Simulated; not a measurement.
WH₅ClO: geometry relaxation

WH₅ClO, computed with RKS r2SCAN/def2-SVP.

The input holds or restrains some coordinates. It belongs to a series of runs on one base structure; here: pulled along the bonds that form and break, towards end B.

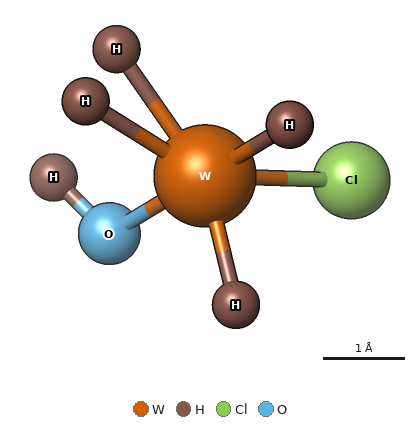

The starting structure (ball-and-stick view, seen at a tilt). Sticks mark near contacts. Bond lengths as drawn: Cl–W 2.39 Å, H–O 1.01 Å, H–W 1.72 to 1.92 Å and O–W 1.94 Å.

## The input
```yaml
crystal:
  periodic: [false, false, false]
  atoms:
    - { symbol: W, position_ang: [0.0, 0.0, 0.0] }
    - { symbol: H, position_ang: [0.9528, 0.0, 1.6669] }
    - { symbol: H, position_ang: [1.6669, 0.0, 0.9528] }
    - { symbol: H, position_ang: [0.0, 1.72, 0.0] }
    - { symbol: Cl, position_ang: [-2.39, 0.0, 0.0] }
    - { symbol: O, position_ang: [0.0, -1.94, 0.0] }
    - { symbol: H, position_ang: [0.3816, -2.2771, 0.8723] }
    - { symbol: H, position_ang: [0.0, 0.0, -1.72] }
basis:
  gaussian: { orbitals: def2-SVP }
hamiltonian:
  xc: r2scan
relax:
  f_tol: 0.15
  max_steps: 25
  restrain:
    - { distance: [1, 2], at: 0.66, k: 30.0 }
    - { distance: [0, 1], at: 2.92, k: 30.0 }
    - { distance: [0, 2], at: 2.92, k: 30.0 }
```

Machine: 2 threads of Intel Xeon @ 2.50GHz (Skylake/Cascade Lake), 32 GiB of memory available, shared host.

Launch command:
```bash
dft run input.yaml --threads 2 --pin off --max-ram 3072MiB --backend cpu --events-out ev --progress --plain --runs-dir out
```

## Log
```
The last accepted step is kept in [file] (removed where the run ends without a failure and the disk answers)
Engine: dft, x86_64-unknown-linux-gnu
Functional definition: r2SCAN
  parameter k0 = 0.174
  parameter k1 = 0.065
  parameter a1 = 4.9479
  exchange = r2scan_x(k0 = k0, k1 = k1, a1 = a1)
  correlation = r2scan_c
935 factors; their error is unknown
mean field evaluation 1: about -16459.4613 eV, gradient 5.5e1 eV
mean field evaluation 2: about -16332.0435 eV, gradient 2.0e2 eV
mean field evaluation 4: about -16456.1683 eV, gradient 6.2e1 eV
mean field evaluation 8: about -16466.8886 eV, gradient 8.4e-2 eV
mean field evaluation 16: about -16463.5712 eV, gradient 1.8e1 eV
mean field evaluation 32: about -16466.5482 eV, gradient 8.8e0 eV
mean field -16466.83276392 eV, -605.1449424540 hartree, gradient 5.3e-5 eV, S^2 0.000000; 5 other end points of the search recorded, 0 dependent functions left out
the calculation of the forces begins
reference -16466.83278515 eV, -605.1449432341 hartree; 22, 22 occupied and 67, 67 virtual orbitals, 935 factors
relax step   1: F+E_penalty+E_count = -16466.83276392 eV  Δ(F+E_penalty+E_count) = +0.000e0 eV  max|allowed force component| = 4.982e0 eV/Å  E_restraint = 31.83660278 eV  max|allowed force component, restraints' pulls added| = 4.592e1 eV/Å  Δτ_max = 0.0000 Å  (176 SCF iters, accepted)
  distance H 1 - H 2 = 1.0099 Å
  distance W 0 - H 1 = 1.9200 Å
  distance W 0 - H 2 = 1.9200 Å
these checks for a lower state are left out or cut short: starts, cluster_reference, orbital_swaps, neighbouring_geometries, increment
935 factors; their error is unknown
mean field -16467.41052313 eV, -605.1661747132 hartree, gradient 1.4e-5 eV, S^2 0.000000; 0 other end points of the search recorded, 0 dependent functions left out
[... from here on the field's lines of each further geometry are left out, up to the last ...]
relax step   2: F+E_penalty+E_count = -16467.41052313 eV  Δ(F+E_penalty+E_count) = -5.778e-1 eV  max|allowed force component| = 3.365e0 eV/Å  E_restraint = 17.26486352 eV  max|allowed force component, restraints' pulls added| = 3.362e1 eV/Å  Δτ_max = 0.1950 Å  (61 SCF iters, accepted)
relax step   3: F+E_penalty+E_count = -16467.81181319 eV  Δ(F+E_penalty+E_count) = -4.013e-1 eV  max|allowed force component| = 3.356e0 eV/Å  E_restraint = 6.64458198 eV  max|allowed force component, restraints' pulls added| = 1.847e1 eV/Å  Δτ_max = 0.1983 Å  (46 SCF iters, accepted)
relax step   4: F+E_penalty+E_count = -16468.36914634 eV  Δ(F+E_penalty+E_count) = -5.573e-1 eV  max|allowed force component| = 3.515e0 eV/Å  E_restraint = 0.50586906 eV  max|allowed force component, restraints' pulls added| = 3.950e0 eV/Å  Δτ_max = 0.1905 Å  (39 SCF iters, accepted)
relax step   5: F+E_penalty+E_count = -16469.18179388 eV  Δ(F+E_penalty+E_count) = -8.126e-1 eV  max|allowed force component| = 1.274e0 eV/Å  E_restraint = 0.05790713 eV  max|allowed force component, restraints' pulls added| = 6.686e-1 eV/Å  Δτ_max = 0.1942 Å  (37 SCF iters, accepted)
relax step   6: F+E_penalty+E_count = -16469.46769003 eV  Δ(F+E_penalty+E_count) = -2.859e-1 eV  max|allowed force component| = 1.144e0 eV/Å  E_restraint = 0.07627842 eV  max|allowed force component, restraints' pulls added| = 1.760e0 eV/Å  Δτ_max = 0.1998 Å  (38 SCF iters, accepted)
relax step   7: F+E_penalty+E_count = -16469.59842470 eV  Δ(F+E_penalty+E_count) = -1.307e-1 eV  max|allowed force component| = 1.214e0 eV/Å  E_restraint = 0.06419048 eV  max|allowed force component, restraints' pulls added| = 8.317e-1 eV/Å  Δτ_max = 0.1995 Å  (37 SCF iters, accepted)
relax step   8: F+E_penalty+E_count = -16469.65828793 eV  Δ(F+E_penalty+E_count) = -5.986e-2 eV  max|allowed force component| = 1.412e0 eV/Å  E_restraint = 0.05582607 eV  max|allowed force component, restraints' pulls added| = 4.064e-1 eV/Å  Δτ_max = 0.2000 Å  (39 SCF iters, accepted)
relax step   9: F+E_penalty+E_count = -16469.67380424 eV  Δ(F+E_penalty+E_count) = -1.552e-2 eV  max|allowed force component| = 1.513e0 eV/Å  E_restraint = 0.05204784 eV  max|allowed force component, restraints' pulls added| = 2.469e-1 eV/Å  Δτ_max = 0.2000 Å  (39 SCF iters, accepted)
relax step  10: F+E_penalty+E_count = -16469.68960641 eV  Δ(F+E_penalty+E_count) = -1.580e-2 eV  max|allowed force component| = 1.484e0 eV/Å  E_restraint = 0.05658989 eV  max|allowed force component, restraints' pulls added| = 3.133e-1 eV/Å  Δτ_max = 0.1272 Å  (40 SCF iters, accepted)
relax step  11: F+E_penalty+E_count = -16469.68967568 eV  Δ(F+E_penalty+E_count) = -6.927e-5 eV  max|allowed force component| = 1.561e0 eV/Å  E_restraint = 0.05166500 eV  max|allowed force component, restraints' pulls added| = 1.899e-1 eV/Å  Δτ_max = 0.0255 Å  (34 SCF iters, accepted)
relax step  12: F+E_penalty+E_count = -16469.68576397 eV  Δ(F+E_penalty+E_count) = +3.912e-3 eV  max|allowed force component| = 1.573e0 eV/Å  E_restraint = 0.05106823 eV  max|allowed force component, restraints' pulls added| = 3.564e-1 eV/Å  Δτ_max = 0.0762 Å  (35 SCF iters, rejected (line search))
the calculation of the forces begins
reference -16469.69126042 eV, -605.2499902626 hartree; 22, 22 occupied and 67, 67 virtual orbitals, 935 factors
relax step  13: F+E_penalty+E_count = -16469.69124132 eV  Δ(F+E_penalty+E_count) = -1.566e-3 eV  max|allowed force component| = 1.556e0 eV/Å  E_restraint = 0.05153295 eV  max|allowed force component, restraints' pulls added| = 5.684e-2 eV/Å  Δτ_max = 0.0368 Å  (34 SCF iters, accepted)
  distance H 1 - H 2 = 0.7186 Å
  distance W 0 - H 1 = 2.9196 Å
  distance W 0 - H 2 = 2.9207 Å
935 factors; their error is unknown
mean field evaluation 160: about -16469.6912 eV, gradient 1.2e-3 eV
```

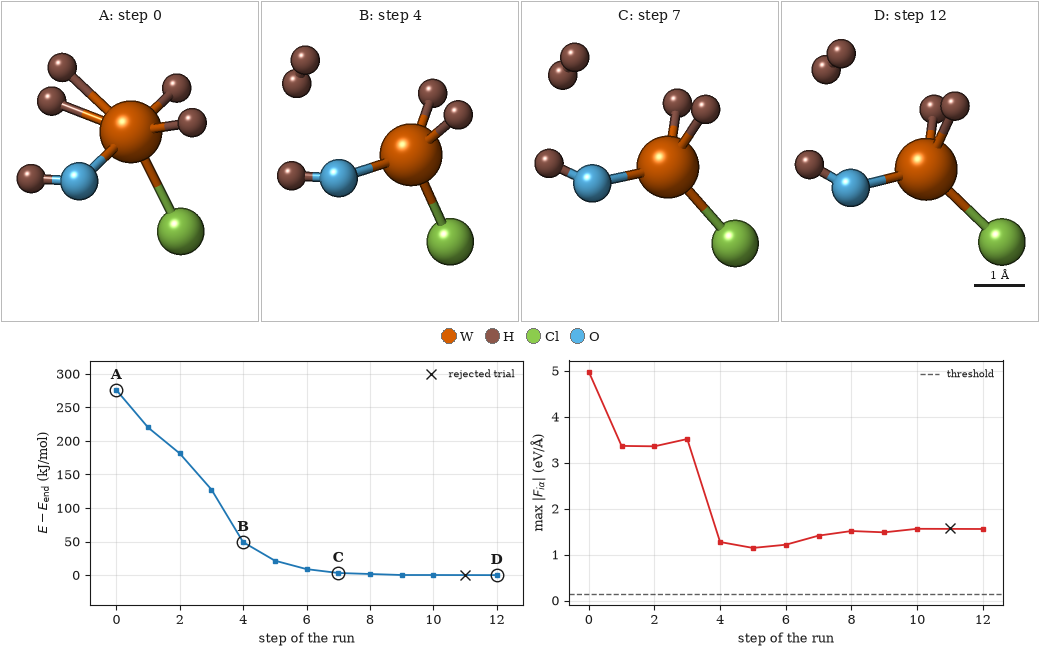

Frames of the restrained relaxation (ball-and-stick view, seen at a tilt) above the curves, on which the letters mark them (the first geometry is step 0 here and step 1 in the log).

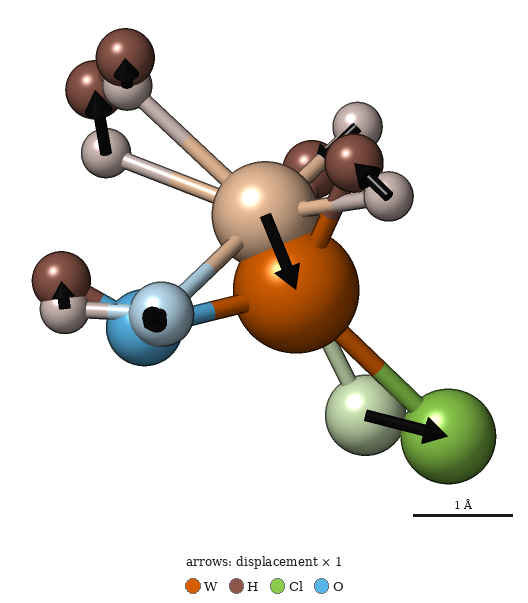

Start (faint) and end (solid) with the displacements as black arrows, at true length (ball-and-stick view, seen at a tilt). The two geometries are laid on each other by the best rigid fit. The atom that moves furthest after the best rigid fit is Cl5 (0.87 Å). By element the largest moves are Cl 0.87 Å, W 0.82 Å, H 0.73 Å, O 0.39 Å. Distances before and after: W1–H2 1.920 → 2.920 Å, H2–H3 1.010 → 0.719 Å, W1–Cl5 2.390 → 2.249 Å, W1–O6 1.940 → 1.843 Å. New bonds form: H2–H3 (1.01 → 0.72 Å). Bonds break: W1–H2 (1.92 → 2.92 Å), W1–H3 (1.92 → 2.92 Å). Among the angles that change: H4–W1–O6 180.0° → 125.4°, Cl5–W1–O6 90.0° → 126.6°, Cl5–W1–H8 90.0° → 115.7°. Over 12 geometry steps the energy falls by 275.8 kJ/mol. Largest force component: 5 eV/Å at the start, 1.6 eV/Å at the end. The line search rejected the trial step at point 11 (counted from 0) and went back. (Atoms are counted from 1 in the order of the input.)

```
mean field -16469.69124132 eV, -605.2499895608 hartree, gradient 5.0e-5 eV, S^2 0.000000; 1 other end points of the search recorded, 0 dependent functions left out
the calculation of the forces begins
reference -16469.69126042 eV, -605.2499902626 hartree; 22, 22 occupied and 67, 67 virtual orbitals, 935 factors
Total energy: -16469.69126042 eV, -605.2499902626 hartree
Atom 0 at    -0.773454    -0.231083    -0.153503 Å, force    -0.065593     0.008349     0.016718 eV/Å
Atom 1 at     1.636726     0.037522     1.472164 Å, force    -0.804077     0.051595     1.551991 eV/Å
Atom 2 at     1.964413     0.016696     0.832958 Å, force     0.819434    -0.049852    -1.556468 eV/Å
Atom 3 at    -0.189467     1.244180     0.419494 Å, force     0.002111    -0.002900    -0.006493 eV/Å
Atom 4 at    -2.906955     0.292790    -0.635159 Å, force     0.030931    -0.004159     0.000042 eV/Å
Atom 5 at    -0.131774    -1.891142     0.324369 Å, force     0.011161    -0.013522    -0.012551 eV/Å
Atom 6 at     0.648306    -2.152157     0.834742 Å, force    -0.003855     0.003824     0.008872 eV/Å
Atom 7 at     0.363504     0.186093    -1.323066 Å, force     0.009887     0.006664    -0.002111 eV/Å
Dipole moment:     0.321755    -0.391463     0.322413 e Å
```

## Trajectory as extended XYZ (Å, eV, eV/Å), 13 frames, from step=1 to step=13
```
8
Properties=species:S:1:pos:R:3:forces:R:3 step=1 energy=-16466.83276
W     0.0000    0.0000    0.0000   -4.9823  -3.1230   0.2365
H     0.9528    0.0000    1.6669    0.5697   1.1909  -1.4423
H     1.6669    0.0000    0.9528   -0.0185  -0.5974  -0.2969
H     0.0000    1.7200    0.0000    0.5965   0.8569   0.5072
Cl   -2.3900    0.0000    0.0000    1.3036   0.4090  -0.2053
O     0.0000   -1.9400    0.0000    1.6827   0.4135   2.7552
H     0.3816   -2.2771    0.8723   -0.5495  -0.3895  -1.5004
H     0.0000    0.0000   -1.7200    1.3976   1.2396  -0.0540
8
Properties=species:S:1:pos:R:3:forces:R:3 step=2 energy=-16467.41052
W    -0.1483   -0.0123   -0.1260   -3.3647  -2.7142   1.7786
H     1.0347    0.0056    1.7165    1.3229   0.3409  -2.7293
H     1.7217   -0.0028    1.0299   -0.8963  -0.0564   1.0468
H     0.0021    1.7234    0.0017    0.7728   0.1895   0.7267
Cl   -2.3905    0.0018   -0.0015   -0.2490   0.7274  -0.6157
O     0.0051   -1.9399    0.0079    1.7361   1.1117   2.4049
H     0.3805   -2.2786    0.8686   -0.3422  -0.3401  -1.2137
H     0.0060    0.0057   -1.7250    1.0203   0.7411  -1.3984
8
Properties=species:S:1:pos:R:3:forces:R:3 step=3 energy=-16467.81181
W    -0.3061   -0.0310   -0.2446    0.5222  -2.4199   2.9211
H     1.1447    0.0036    1.7419    1.5013   0.1025  -2.0378
H     1.7608    0.0029    1.1343   -0.9628   0.0193   1.5040
H     0.0089    1.7196    0.0086    0.3316  -0.7365   0.3217
Cl   -2.4053    0.0093   -0.0087   -3.3561   0.7875  -0.1219
O     0.0174   -1.9280    0.0212    0.8276   1.7889   1.2943
H     0.3800   -2.2809    0.8634   -0.0138  -0.1557  -0.7332
H     0.0108    0.0075   -1.7440    1.1500   0.6139  -3.1484
8
Properties=species:S:1:pos:R:3:forces:R:3 step=4 energy=-16468.36915
W    -0.4524   -0.0744   -0.3588    1.9722  -1.6405   2.4821
H     1.3193    0.0078    1.7902   -1.6164   0.0293   1.6499
H     1.8123    0.0100    1.2887    1.9943   0.0049  -1.6277
H     0.0062    1.6742    0.0067   -0.1197  -1.3221  -0.2441
Cl   -2.5237    0.0315   -0.0041   -3.5148   0.6712   0.2989
O     0.0230   -1.8905    0.0351   -0.0145   1.6744   0.2472
H     0.3856   -2.2762    0.8498    0.1986  -0.0068  -0.3129
H     0.0410    0.0205   -1.8356    1.1003   0.5896  -2.4934
8
Properties=species:S:1:pos:R:3:forces:R:3 step=5 energy=-16469.18179
W    -0.5188   -0.1253   -0.3567   -0.7908  -0.6614   0.2636
H     1.3847    0.0189    1.8482   -1.0153   0.0314   1.0601
H     1.8768    0.0171    1.3205    1.2736  -0.0077  -1.0661
H    -0.0056    1.5160   -0.0333    0.1677  -0.5307  -0.0468
Cl   -2.7017    0.1089   -0.0063   -0.3682   0.3292  -0.1527
O     0.0294   -1.8581    0.0544    0.1161   0.5760   0.2775
H     0.4340   -2.2637    0.8355    0.2669  -0.0164  -0.1925
H     0.1125    0.0891   -1.8904    0.3500   0.2795  -0.1433
8
Properties=species:S:1:pos:R:3:forces:R:3 step=6 energy=-16469.46769
W    -0.6655   -0.1968   -0.3195    0.6703  -0.0372  -0.2537
H     1.3703    0.0456    1.7866   -0.9079   0.0847   1.0865
H     1.8322    0.0074    1.2316    1.1444  -0.0811  -1.0662
H     0.0977    1.3482   -0.0422   -0.3768  -0.6758  -0.0278
Cl   -2.8527    0.2026   -0.0635   -0.0936   0.2032  -0.1795
O     0.0118   -1.8660    0.1139    0.3648   0.1887   0.6794
H     0.5971   -2.2285    0.8214   -0.4542   0.4114  -0.7852
H     0.2205    0.1904   -1.7562   -0.3470  -0.0941   0.5464
8
Properties=species:S:1:pos:R:3:forces:R:3 step=7 energy=-16469.59843
W    -0.6944   -0.2233   -0.2783    0.0941   0.1869  -0.0682
H     1.4440    0.0341    1.7102   -0.9208   0.1012   1.2055
H     1.8745   -0.0095    1.1327    1.1005  -0.0925  -1.2141
H     0.0273    1.2780    0.0980   -0.1843  -0.2791  -0.0429
Cl   -2.8815    0.2624   -0.2516   -0.0582   0.0940  -0.1059
O    -0.0019   -1.8653    0.1823    0.2014  -0.0774   0.2755
H     0.6442   -2.1798    0.8398   -0.1596   0.1477  -0.3136
H     0.1991    0.2062   -1.6612   -0.0730  -0.0808   0.2637
8
Properties=species:S:1:pos:R:3:forces:R:3 step=8 energy=-16469.65829
W    -0.7334   -0.2248   -0.2173   -0.0800   0.1034   0.0253
H     1.5352    0.0282    1.6132   -0.9167   0.1161   1.3849
H     1.9227   -0.0185    1.0090    1.0233  -0.1021  -1.4121
H    -0.0580    1.2562    0.2479   -0.1111  -0.0859  -0.0408
Cl   -2.9110    0.2817   -0.4484    0.0453   0.0291  -0.0307
O    -0.0532   -1.8660    0.2636    0.0622  -0.0779   0.0628
H     0.6730   -2.1563    0.8368   -0.0601   0.0752  -0.1162
H     0.2359    0.2023   -1.5327    0.0372  -0.0579   0.1267
8
Properties=species:S:1:pos:R:3:forces:R:3 step=9 energy=-16469.67380
W    -0.7650   -0.2417   -0.1864   -0.0401   0.1850   0.1434
H     1.5706    0.0358    1.5473   -0.8909   0.0757   1.4804
H     1.9300    0.0065    0.9258    0.9292  -0.0549  -1.5126
H    -0.1858    1.2667    0.3118    0.0674  -0.0843  -0.0023
Cl   -2.9099    0.3470   -0.5195    0.0130  -0.0651  -0.0780
O    -0.1070   -1.8833    0.3286    0.1431  -0.1266  -0.0196
H     0.7208   -2.1534    0.7582   -0.1596   0.0687  -0.0149
H     0.3576    0.1253   -1.3938   -0.0620   0.0014   0.0035
8
Properties=species:S:1:pos:R:3:forces:R:3 step=10 energy=-16469.68961
W    -0.7797   -0.2248   -0.1355   -0.0753  -0.0044  -0.2109
H     1.6355    0.0299    1.4962   -0.7681   0.0012   1.4732
H     1.9644    0.0306    0.8551    0.7835  -0.0016  -1.4838
H    -0.1641    1.2527    0.3982   -0.0323  -0.0016   0.0228
Cl   -2.9214    0.2963   -0.6356    0.1993  -0.0360   0.0752
O    -0.1258   -1.8883    0.3155    0.1829  -0.0365   0.1722
H     0.6627   -2.1608    0.8174   -0.2263   0.0948  -0.1490
H     0.3397    0.1673   -1.3392   -0.0636  -0.0159   0.1003
8
Properties=species:S:1:pos:R:3:forces:R:3 step=11 energy=-16469.68968
W    -0.7712   -0.2287   -0.1518   -0.0090  -0.0067  -0.0156
H     1.6209    0.0364    1.4940   -0.8253   0.0275   1.5468
H     1.9541    0.0254    0.8575    0.8460  -0.0283  -1.5607
H    -0.1648    1.2499    0.3928   -0.0318  -0.0176  -0.0036
Cl   -2.9107    0.2969   -0.6124    0.0501  -0.0049   0.0100
O    -0.1204   -1.8894    0.3122   -0.0320   0.0055   0.0097
H     0.6551   -2.1600    0.8243    0.0025   0.0124  -0.0029
H     0.3481    0.1724   -1.3445   -0.0005   0.0122   0.0162
8
Properties=species:S:1:pos:R:3:forces:R:3 step=12 energy=-16469.68576 accepted=F
W    -0.7705   -0.2396   -0.1551   -0.2244   0.1771   0.0081
H     1.6445    0.0366    1.4573   -0.8058   0.0675   1.5706
H     1.9695    0.0084    0.8174    0.8193  -0.0698  -1.5734
H    -0.1858    1.2350    0.4171   -0.0090  -0.0208   0.0218
Cl   -2.9016    0.2776   -0.6521    0.0719  -0.0178   0.0173
O    -0.1510   -1.8995    0.3491    0.1260  -0.0355  -0.0601
H     0.6430   -2.1512    0.8427   -0.0218  -0.0126   0.0349
H     0.3632    0.2356   -1.3045    0.0437  -0.0881  -0.0192
8
Properties=species:S:1:pos:R:3:forces:R:3 step=13 energy=-16469.69124
W    -0.7735   -0.2311   -0.1535   -0.0656   0.0083   0.0167
H     1.6367    0.0375    1.4722   -0.8041   0.0516   1.5520
H     1.9644    0.0167    0.8330    0.8194  -0.0499  -1.5565
H    -0.1895    1.2442    0.4195    0.0021  -0.0029  -0.0065
Cl   -2.9070    0.2928   -0.6352    0.0309  -0.0042   0.0000
O    -0.1318   -1.8911    0.3244    0.0112  -0.0135  -0.0126
H     0.6483   -2.1522    0.8347   -0.0039   0.0038   0.0089
H     0.3635    0.1861   -1.3231    0.0099   0.0067  -0.0021
```

## Summary

| quantity | value |
| --- | --- |
| outcome | converged under the restraints of the input |
| total energy | −16469.6913 eV |
| mean-field energy | −16469.6913 eV |
| largest force (length of the vector) at the end, held atoms and coordinates included | 1.760 eV/Å |
| wall time | 75 s (CPU time 2.4 min) |
| peak memory | 0.21 GiB |
